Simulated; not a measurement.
## 1T-PbF2 monolayer in a perpendicular field

What dipole does a perpendicular field induce in the 1T-PbF2 monolayer, and does the gap follow? A positive field points along +c.

Program: an electronic-structure code. Level of theory: plane-wave DFT, PBE-D3(BJ), built-in PAW, in the first sound run; inputs show where later runs differ. Results are calculated unless marked as measured.

## 1. The structure

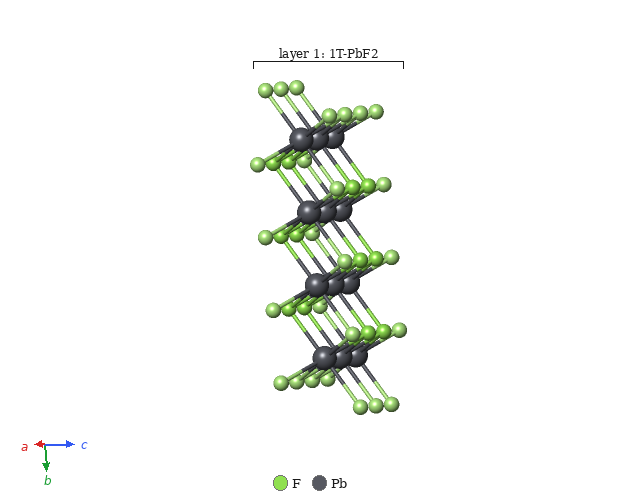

Start, viewed from the side, with the c axis across the page; fluorine green, lead dark grey. 2×3×1 cells are drawn. Some periodic images of atoms are drawn too.

The cell holds 3 atoms: 2 F and 1 Pb. Its edges and angles: a = 2.749 Å, b = 2.749 Å, c = 20.357 Å, α = 90.0°, β = 90.0°, γ = 120.0°. Vacuum lies along c.

## 2. Relaxing the slab

The starting cell is a guess, so the in-plane lattice and the atoms are relaxed first, with the slab cut off from its images along the normal. The program lengthens the vector along the normal by itself, so c and the volume that it reports differ from the typed ones.

File input.yaml:

```yaml
crystal:
  lattice:
    - [2.749142, 0.0, 0.0]
    - [-1.374571, 2.3808268106, 0.0]
    - [0.0, 0.0, 20.3573446259]
  atoms:
    - { symbol: F, position: [0.6666666667, 0.3333333333, 0.4421008813] }
    - { symbol: Pb, position: [0.0, 0.0, 0.5] }
    - { symbol: F, position: [0.3333333333, 0.6666666667, 0.5578991187] }
  periodic: [true, true, false]
kpoints:
  mp_grid: { grid: [12, 12, 1] }
hamiltonian:
  xc: pbe
  dispersion: d3bj
scf:
  occupations: { method: fermi_dirac, width: 0.05 }
  convergence: { dr2_threshold: 1.0e-09 }
relax:
  f_tol: 0.004
  max_steps: 90
  cell: {}
output:
  write_potential: true
  write_density: true
  volumetric_format: npy
```

Started as:

```bash
> dft run input.yaml --threads 2 --pin off --max-ram 3072MiB --backend cpu --events-out ev --progress --plain --runs-dir out
```

Numbers of over 12 decimals in the logs are rounded to 6 here.

The log of the run:

```text
Warning: crystal.periodic: the lattice vector that does not repeat stood 0.000° off the slab's normal, 20.357 Å along it as the deck builds it. The run solves the slab on a vector along the normal, 28.515 Å long, with every atom where it was (on the deck's vector they left 18.00 Å outside them, and the widest stretch free of ions among them is 1.18 Å). A fractional position that the run reports is one of the run's ce [...]
Warning: relax.cell: scf.convergence.dr2_threshold = 1e-9 eV is looser than the 1.96458551447e-10 eV advised for a relaxation that steers and ends on the stress (1e-10 eV for each atom of the cell: 3, times the square of relax.cell.stress_2d_tol = 0.05 N/m over 12.4 Å (the atoms' height at the walk's start and 5 Å past either face), 4.046e-2 GPa, over a crystal's default 0.05). What an SCF threshold leaves in a stress goes as its square root, and in the free energy as the threshold itself, and one threshold admits the most on a small cell: [figures from the program's tests cut] Set scf.convergence.dr2_threshold to 1.96458551447e-10 eV or tighter. [rest of the remark cut]
crystal.periodic: the lattice vector that does not repeat stood 0.000° off the slab's normal, 20.357 Å along it as the deck builds it. The run solves the slab on a vector along the normal, 28.515 Å long, with every atom where it was (on the deck's vector they left 18.00 Å outside them, and the widest stretch free of ions among them is 1.18 Å). A fractional position that the run reports is one of the run's cell, which [...]
Engine: dft, aarch64-unknown-linux-gnu
Pseudopotentials: kind: paw
Pseudopotential: F, paw, valence charge 7, recommended cutoff 420 eV (normal), F.paw
Pseudopotential: Pb, paw, valence charge 14, recommended cutoff 420 eV (normal), Pb.paw
Functional definition: PBE
  parameter kappa = 0.804
  parameter beta = 0.066725
  exchange = pbe_x(kappa = kappa, mu = beta*pi^2/3)
  correlation = pbe_c(beta = beta)
Crystal: 3 atoms, lattice volume = 186.635 Å³
Basis set: ecut = 420 eV, 3665 PW (Γ), exchange–correlation on 40×40×384 points (8 copies of the dense FFT grid, shifted against one another)
Bands: 18, of which v1, the nominal top of the filled ones, is band 14 counted from 1 (13 counted from 0)
Symmetry: 12 space group operations
Space group: P-3m1 (ITA 164), of the structure as read, at distance tolerance 5.7e-5 Å
k-points: 19 of 144
Non-local potential: F, projectors of the file, l = 0: 2, l = 1: 2, l = 2: 1
Non-local potential: Pb, projectors of the file, l = 0: 2, l = 1: 2, l = 2: 2, l = 3: 2
PAW form: soft (Blöchl's): semilocal exchange-correlation on the pseudo side does not see the compensation charge
PAW one-centre angular grid: F, 110 points (default); XC on 64 Gauss nodes
PAW one-centre angular grid: Pb, 590 points (default); XC on 64 Gauss nodes
Initial density: superposition of atomic densities (neutral atoms: chi_scale 0, normalization atom), corrected by the library's trained network
Initial wavefunctions: pseudopotential atomic-orbital guess
Functional: x = pbe(κ = 0.804, μ = 0.219515), c = pbe(β = 0.066725)
SCF iter   1: F=—  HF=-13512.670582 eV  |F-HF|=—  |Δ(HF+E_count)|=         —  Δρ=1.13e-2  dr2=1.39e-1  ethr=1.77e-3  ⟨swp⟩=16.4  Hψ=4135  notcnv=0
preconditioner: auto → LDOS  [metal: Δε(μ)=0.111 eV  Ē_g=20.331 eV  σ=0.050 eV  W_gap=0.47  n_scr=18 (ndim 8)  ℏωp=14.4 eV  f_vac=0.816  D(μ)=0.32/eV (n_scr^D=4)  β→1.0]
SCF iter   2: F=—  HF=-13512.666965 eV  |F-HF|=—  |Δ(HF+E_count)|=   3.62e-3  Δρ=8.87e-3  dr2=7.71e-2  ethr=4.97e-4  ⟨swp⟩=5.4  Hψ=1240  notcnv=0
SCF iter   3: F=—  HF=-13512.640216 eV  |F-HF|=—  |Δ(HF+E_count)|=   2.67e-2  Δρ=5.64e-4  dr2=5.08e-4  ethr=2.75e-4  ⟨swp⟩=4.8  Hψ=1213  notcnv=0
SCF iter   4: F=—  HF=-13512.640284 eV  |F-HF|=—  |Δ(HF+E_count)|=   6.85e-5  Δρ=3.19e-4  dr2=1.08e-4  ethr=1.81e-6  ⟨swp⟩=4.7  Hψ=1218  notcnv=0
SCF iter   5: F=—  HF=-13512.640258 eV  |F-HF|=—  |Δ(HF+E_count)|=   2.64e-5  Δρ=8.38e-5  dr2=5.68e-6  ethr=3.85e-7  ⟨swp⟩=3.8  Hψ=842  notcnv=0
SCF iter   6: F=—  HF=-13512.640111 eV  |F-HF|=—  |Δ(HF+E_count)|=   1.47e-4  Δρ=4.34e-5  dr2=1.45e-6  ethr=2.03e-8  ⟨swp⟩=4.3  Hψ=1047  notcnv=0
SCF iter   7: F=—  HF=-13512.640186 eV  |F-HF|=—  |Δ(HF+E_count)|=   7.55e-5  Δρ=1.67e-5  dr2=2.14e-7  ethr=5.17e-9  ⟨swp⟩=3.5  Hψ=687  notcnv=0
SCF iter   8: F=-13512.640186 eV  HF=-13512.640186 eV  |F-HF|=6.00e-10  |Δ(HF+E_count)|=   2.64e-8  Δρ=9.11e-7  dr2=9.96e-10  ethr=3.57e-12  ⟨swp⟩=15.1  Hψ=4281  notcnv=0
SCF 1 converged in 8 iterations: F = -13512.640186 eV  dr2 = 9.96e-10
  greatest PAW one-centre occupation: 0.994 electrons in one spin orbital (limit 2), on the Pb atom at site 1 (counted from 0), in its partial waves of l = 2
relax step   1: F+E_penalty+E_count = -13512.64018617 eV  Δ(F+E_penalty+E_count) = +0.000e0 eV  max|allowed force component| = 1.522e1 eV/Å  Δτ_max = 0.0000 Å  P = +102.953 N/m  Ω = 186.635 Å³  fix = [c, alpha, beta]  reactions: c +0.000 N/m  (8 SCF iters, accepted)
Crystal: 3 atoms, lattice volume = 194.331 Å³
Basis set: ecut = 420 eV, 3851 PW (Γ), exchange–correlation on 40×40×384 points (8 copies of the dense FFT grid, shifted against one another)
Initial density: handed on by an earlier stage of this run
Initial wavefunctions: those handed on with the density
iter 1 solved again at ethr=2.01e-3 eV; its pass at ethr=3.10e-3 eV (dr2=5.64e-1 eV) is discarded
SCF iter   1: F=—  HF=-13518.426395 eV  |F-HF|=—  |Δ(HF+E_count)|=         —  Δρ=1.59e-2  dr2=5.66e-1  ethr=2.01e-3  ⟨swp⟩=1.3  Hψ=3465  notcnv=0
preconditioner: auto → none  [insulator: Δε(μ)=0.446 eV  Ē_g=19.095 eV  σ=0.050 eV  W_gap=0.98  n_scr=16 (ndim 8)  ℏωp=14.1 eV  f_vac=0.807  D(μ)=0.02/eV (n_scr^D=0)  ε∞_Penn≈1.5]
SCF iter   2: F=—  HF=-13518.206966 eV  |F-HF|=—  |Δ(HF+E_count)|=   2.19e-1  Δρ=5.84e-3  dr2=4.19e-2  ethr=2.01e-3  ⟨swp⟩=5.5  Hψ=1160  notcnv=0
preconditioner: auto → LDOS  [insulator: Δε(μ)=0.262 eV  Ē_g=19.670 eV  σ=0.050 eV  W_gap=0.86  n_scr=16 (ndim 8)  ℏωp=14.1 eV  f_vac=0.806  D(μ)=0.09/eV (n_scr^D=2)  ε∞_Penn≈1.5  β→1.0]
SCF iter   3: F=—  HF=-13518.199586 eV  |F-HF|=—  |Δ(HF+E_count)|=   7.38e-3  Δρ=2.49e-3  dr2=5.71e-3  ethr=1.50e-4  ⟨swp⟩=4.2  Hψ=1079  notcnv=0
SCF iter   4: F=—  HF=-13518.198016 eV  |F-HF|=—  |Δ(HF+E_count)|=   1.57e-3  Δρ=7.26e-4  dr2=5.06e-4  ethr=2.04e-5  ⟨swp⟩=3.5  Hψ=880  notcnv=0
SCF iter   5: F=—  HF=-13518.197949 eV  |F-HF|=—  |Δ(HF+E_count)|=   6.70e-5  Δρ=1.82e-4  dr2=2.80e-5  ethr=1.81e-6  ⟨swp⟩=3.6  Hψ=777  notcnv=0
[...]
relax step  16: F+E_penalty+E_count = -13524.45392091 eV  Δ(F+E_penalty+E_count) = -1.050e-1 eV  max|allowed force component| = 2.034e-2 eV/Å  Δτ_max = 0.0859 Å  P = +1.458 N/m  Ω = 361.999 Å³  energy of the carried Pulay correction = -1.379e-2 eV  fix = [c, alpha, beta]  reactions: c +0.000 N/m  (9 SCF iters, accepted)
relax step  17: F+E_penalty+E_count = -13524.46118577 eV  Δ(F+E_penalty+E_count) = -7.265e-3 eV  max|allowed force component| = 7.963e-2 eV/Å  Δτ_max = 0.1228 Å  P = -0.128 N/m  Ω = 386.622 Å³  energy of the carried Pulay correction = -3.724e-2 eV  fix = [c, alpha, beta]  reactions: c -0.000 N/m  (9 SCF iters, accepted)
relax step  18: F+E_penalty+E_count = -13524.47042156 eV  Δ(F+E_penalty+E_count) = -9.236e-3 eV  max|allowed force component| = 1.497e-2 eV/Å  Δτ_max = 0.0391 Å  P = +0.116 N/m  Ω = 381.073 Å³  energy of the carried Pulay correction = -3.178e-2 eV  fix = [c, alpha, beta]  reactions: c +0.000 N/m  (8 SCF iters, accepted)
relax step  19: F+E_penalty+E_count = -13524.46950735 eV  Δ(F+E_penalty+E_count) = +9.142e-4 eV  max|allowed force component| = 6.935e-3 eV/Å  Δτ_max = 0.0018 Å  P = -0.048 N/m  Ω = 382.083 Å³  energy of the carried Pulay correction = -3.278e-2 eV  fix = [c, alpha, beta]  reactions: c -0.000 N/m  (6 SCF iters, accepted)
relax step  20: F+E_penalty+E_count = -13524.46976866 eV  Δ(F+E_penalty+E_count) = -2.613e-4 eV  max|allowed force component| = 3.648e-5 eV/Å  Δτ_max = 0.0009 Å  P = -0.002 N/m  Ω = 381.839 Å³  energy of the carried Pulay correction = -3.254e-2 eV  fix = [c, alpha, beta]  reactions: c -0.000 N/m  (5 SCF iters, accepted)
relax step  21: F+E_penalty+E_count = -13524.51507511 eV  Δ(F+E_penalty+E_count) = -4.531e-2 eV  max|allowed force component| = 2.750e-3 eV/Å  Δτ_max = 0.0000 Å  P = +0.423 N/m  Ω = 381.839 Å³  fix = [c, alpha, beta]  reactions: c +0.000 N/m  stress off target by 4.23e-1 N/m on what of the cell is left free  SCF on the basis re-selected at this cell (its energy is not comparable with the rows above)  (6 SCF iters)
relax step  22: F+E_penalty+E_count = -13524.51580547 eV  Δ(F+E_penalty+E_count) = -7.304e-4 eV  max|allowed force component| = 1.668e-3 eV/Å  Δτ_max = 0.0186 Å  P = +0.111 N/m  Ω = 386.780 Å³  energy of the carried Pulay correction = -2.069e-3 eV  fix = [c, alpha, beta]  reactions: c +0.000 N/m  (7 SCF iters, accepted)
relax step  23: F+E_penalty+E_count = -13524.51523003 eV  Δ(F+E_penalty+E_count) = +5.754e-4 eV  max|allowed force component| = 1.479e-4 eV/Å  Δτ_max = 0.0061 Å  P = +0.000 N/m  Ω = 388.490 Å³  energy of the carried Pulay correction = -2.841e-3 eV  fix = [c, alpha, beta]  reactions: c +0.000 N/m  (7 SCF iters, accepted)
iter 1 solved again at ethr=2.94e-8 eV; its pass at ethr=3.10e-3 eV (dr2=8.23e-6 eV) is discarded
SCF iter   1: F=—  HF=-13524.517937 eV  |F-HF|=—  |Δ(HF+E_count)|=         —  Δρ=6.89e-5  dr2=2.65e-6  ethr=2.94e-8  ⟨swp⟩=6.1  Hψ=4044  notcnv=0
preconditioner: auto → none  [insulator: Δε(μ)=3.454 eV  Ē_g=16.074 eV  σ=0.050 eV  W_gap=1.00  n_scr=14 (ndim 8)  ℏωp=10.0 eV  f_vac=0.832  D(μ)=0.00/eV (n_scr^D=0)  ε∞_Penn≈1.4]
SCF iter   2: F=—  HF=-13524.518126 eV  |F-HF|=—  |Δ(HF+E_count)|=   1.88e-4  Δρ=3.10e-5  dr2=1.33e-6  ethr=9.45e-9  ⟨swp⟩=2.3  Hψ=627  notcnv=0
SCF iter   3: F=—  HF=-13524.518182 eV  |F-HF|=—  |Δ(HF+E_count)|=   5.67e-5  Δρ=1.95e-5  dr2=3.70e-7  ethr=4.74e-9  ⟨swp⟩=3.2  Hψ=612  notcnv=0
SCF iter   4: F=—  HF=-13524.518216 eV  |F-HF|=—  |Δ(HF+E_count)|=   3.35e-5  Δρ=1.55e-6  dr2=2.37e-9  ethr=1.32e-9  ⟨swp⟩=2.7  Hψ=644  notcnv=0
iter 5 met the thresholds in force, and the SCF goes on: an eigenvalue changes by 7.03 meV, over its tolerance of 1.02 meV (output.eigenvalues, Limitations)
SCF iter   5: F=-13524.518217 eV  HF=-13524.518217 eV  |F-HF|=3.59e-8  |Δ(HF+E_count)|=   1.18e-6  Δρ=3.01e-7  dr2=1.19e-10  ethr=3.57e-12  ⟨swp⟩=18.2  Hψ=3231  notcnv=0
SCF iter   6: F=-13524.518217 eV  HF=-13524.518217 eV  |F-HF|=1.71e-9  |Δ(HF+E_count)|=   3.41e-8  Δρ=4.13e-8  dr2=7.19e-12  ethr=1.00e-12  ⟨swp⟩=6.8  Hψ=2181  notcnv=0
SCF 24 converged in 6 iterations: F = -13524.518217 eV  dr2 = 7.19e-12
relax step  24: F+E_penalty+E_count = -13524.51821712 eV  Δ(F+E_penalty+E_count) = -2.987e-3 eV  max|allowed force component| = 4.080e-4 eV/Å  Δτ_max = 0.0000 Å  P = +0.022 N/m  Ω = 388.490 Å³  fix = [c, alpha, beta]  reactions: c +0.000 N/m  stress off target by 2.17e-2 N/m on what of the cell is left free  SCF on the basis re-selected at this cell (its energy is not comparable with the rows above)  (6 SCF iters)
basis re-selected at this cell: Δ(F+E_penalty+E_count) = -2.987e-3 eV, ΔP = +0.022 N/m vs the last step (what re-selecting the basis moved, of the pressure what is left beyond the Pulay correction that the steps carried, after the strain that the cell walked since its last selection, with what the two solves' SCF thresholds leave and, on support functions, any second-order correction that the steps lacked; it is no m [...]
WARN: The output density's exchange-correlation potential varies sharply where the density is thin. Do not read a vacuum level from v_tot or v_xc, or from such a field of the output density. On a cell that repeats whose density bears no net charge and no dipole along the vacuum's axis use v_es (v_loc + v_h of the components); under efield.dipole_correction with no amplitude use v_es + v_field, which holds any externa [...]
SCF converged after 6 iterations
an eigenvalue changed by more than its tolerance at an iteration that met the thresholds in force, so the SCF went on 1 time: the last check found none over its tolerance
Free energy (F): -13524.518217 eV
Harris-Foulkes:  -13524.518217 eV  (|F-HF|=1.71e-9)
Internal energy: -13524.518217 eV  (E = F + TS)
E sigma→0 (E₀):  -13524.518217 eV
Fermi energy:    -5.225994 eV
--- Per-component energies (eV) ---
  E_band       = -463.714076
  E_kinetic    = 697.230205
  E_local      = -34329.395106  (includes V_loc(G=0)·N_el)
  E_nonlocal   = 496.987145
  E_hartree    = 16733.887862
  E_xc         = -381.027930
  E_vxc        = -337.298640  (∫ρ·V_xc dr)
  E_paw        = -10801.981182  (= ΣΔE_a)
  E_vpaw       = -459.017721  (= ΣTr[D̂ρ^β])
  E_aug_tail   = 0.004108  (compensation charges beyond the density's cutoff)
  E_ewald      = 14059.998473
  E_disp       = -0.221793  (pairwise vdW)
  E_smearing   = -0.000000  (= −TS)
  E_closure    = 0.000000  (closes the sum)
  Σ components = -13524.518217   (vs F -13524.518217, Δ=0.00e0)
--- Forces (eV/Å), atoms counted from 1 ---
  atom   1  F      0.00000000     0.00000000    -0.00040798
  atom   2  Pb     0.00000000    -0.00000000     0.00000000
  atom   3  F      0.00000000    -0.00000000     0.00040798
  max |Σ_I F_I| component: 1.39e-17 eV/Å
--- 2D stress c σ (N/m, compression-positive) ---
        0.021732       0.000000       0.000000
        0.000000       0.021732      -0.000000
        0.000000      -0.000000       0.000000
  P = ½ c Tr σ = 0.0217 N/m
--- Band table (eV; the first three rows and the last of 19) ---
  k-point 0: bands = [... 10 lower, -9.1861, -9.1861, -8.8555, -8.3867, -3.5412, -0.4113 (-0.4130°), -0.0146, 0.4462]
  k-point 1: bands = [... 10 lower, -9.1692, -9.1222, -8.8243, -8.2975, -3.4384, -0.4297 (-0.4304°), 0.0724, 0.2823]
  k-point 2: bands = [... 10 lower, -9.1378, -9.0395, -8.7807, -8.0586, -3.1601, -0.7287 (-0.7287°), 0.2201, 0.3314]
  k-point 18: bands = [... 10 lower, -9.5426, -8.7330, -8.7330, -6.9947, -1.4934, -0.8696, -0.8696, 2.9840]
  ° read free of the cell's end (the report's vacuum.weakly_bound_levels)
--- Relaxed structure (20 steps of the walk, 20 accepted, 4 SCFs on fresh bases) ---
  F+E_penalty+E_count = -13524.51821712 eV   max|allowed force component| = 4.080e-4 eV/Å   (the final SCF, on the basis selected at the relaxed cell)
  cell:  # Å, volume = 388.4897 Å³
    - [3.966342, 0, 0]
    - [-1.983171, 3.434953, 0]
    - [0, 0, 28.514689]
  atoms:
    - { symbol: F, position: [0.666667, 0.333333, 0.321648] }
    - { symbol: Pb, position: [0, 0, 0.356962] }
    - { symbol: F, position: [0.333333, 0.666667, 0.392276] }
```

The job ended after 71 s (2 threads of Arm Neoverse V2, shared host; peak memory 0.59 GiB).

The steps of the relaxation (22 of 24):

```
step  energy less that of the first step (eV)  largest force component (eV/Å)  volume (Å³)
   1                                   0.0000                         15.2216       186.64
   2                                  -5.5578                          7.4376       194.33
   3                                  -8.4272                          2.9215       213.30
   4                                  -9.5302                          1.1300       233.17
   5                                  -9.9685                          0.2743       254.33
   6                                 -10.0072                          0.0260       264.79
   8                                 -10.0085                          0.0001       263.59
  9*                                 -10.6618                          0.0270       263.59
  10                                 -11.0745                          0.0185       286.23
  11                                 -11.3403                          0.1184       309.34
  12                                 -11.4508                          0.1182       333.21
  13                                 -11.4521                          0.0228       339.50
  14                                 -11.4527                          0.0009       339.10
 15*                                 -11.7088                          0.0099       339.10
  16                                 -11.8137                          0.0203       362.00
  17                                 -11.8210                          0.0796       386.62
  19                                 -11.8293                          0.0069       382.08
  20                                 -11.8296                          0.0000       381.84
 21*                                 -11.8749                          0.0027       381.84
  22                                 -11.8756                          0.0017       386.78
  23                                 -11.8750                          0.0001       388.49
 24*                                 -11.8780                          0.0004       388.49
```

Relaxation steps marked * repeat the geometry before them on a plane-wave basis chosen anew for their cell, so energy and pressure can jump there. Other such steps can lie between the rows shown.

Forces are held to the 12 operations that the run works with; a distortion that breaks them can't arise in this run.

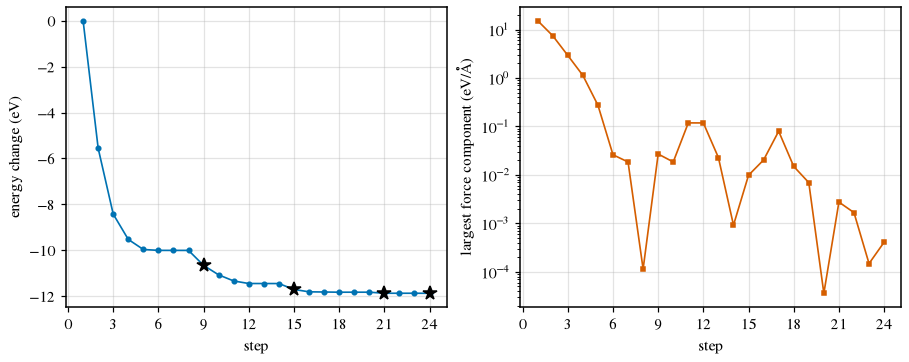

Energy and largest force along the relaxation. Stars mark steps on a basis chosen anew.

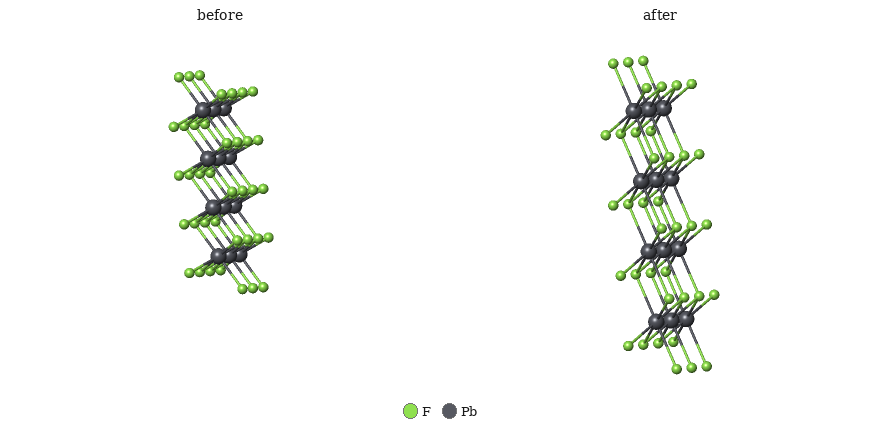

The structure before and after the relaxation, drawn at the same scale.

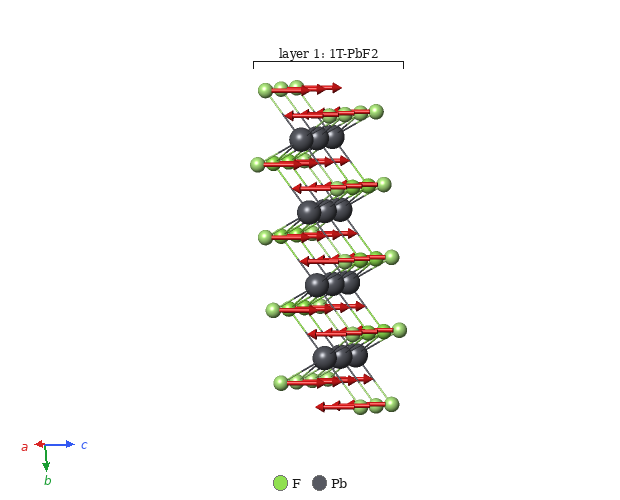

Displacements in the relaxation, exaggerated, measured against the changing cell; the longest in the cell stands for 0.17 Å. 2×3×1 cells are drawn. Some periodic images of atoms are drawn too.

```
cell as run  before  after   change
      a (Å)   2.749  3.966  +44.3 %
      b (Å)   2.749  3.966  +44.3 %
```

The atoms that moved most (Å, along periodic axes as changes of fractional coordinates times the final cell, across vacuum about the mean position):

```
atom     dx     dy      dz  length
  F1  0.000  0.000   0.172   0.172
  F3  0.000  0.000  -0.172   0.172
```

Final coordinates:

```xyz
3
Lattice="3.9663 0.0000 0.0000 -1.9832 3.4350 0.0000 0.0000 0.0000 28.5147" Properties=species:S:1:pos:R:3
F     1.9832    1.1450    9.1717
Pb    0.0000    0.0000   10.1787
F     0.0000    2.2900   11.1856
```

This step gave:

```yaml
gap_on_the_k_mesh: 3.454 eV
```

The lattice constant a goes from 2.749 to 3.966 Å.

[end of part 1 of 3]

[Logs are printed without paths, hosts, clocks, repeated set-up lines and the standing remarks that a program may print on its own settings, such as how far it seeks lower states.]

[Hosts, paths, dates, database ids (printed as entryN), source tags and the programs' standing remarks are cut or masked in the printed files.]

[Maps of the electrostatic potential energy from the program leave out the sawtooth potential of an applied field or a dipole correction, so their vacuum need not be flat; planar profiles and work functions include it.]
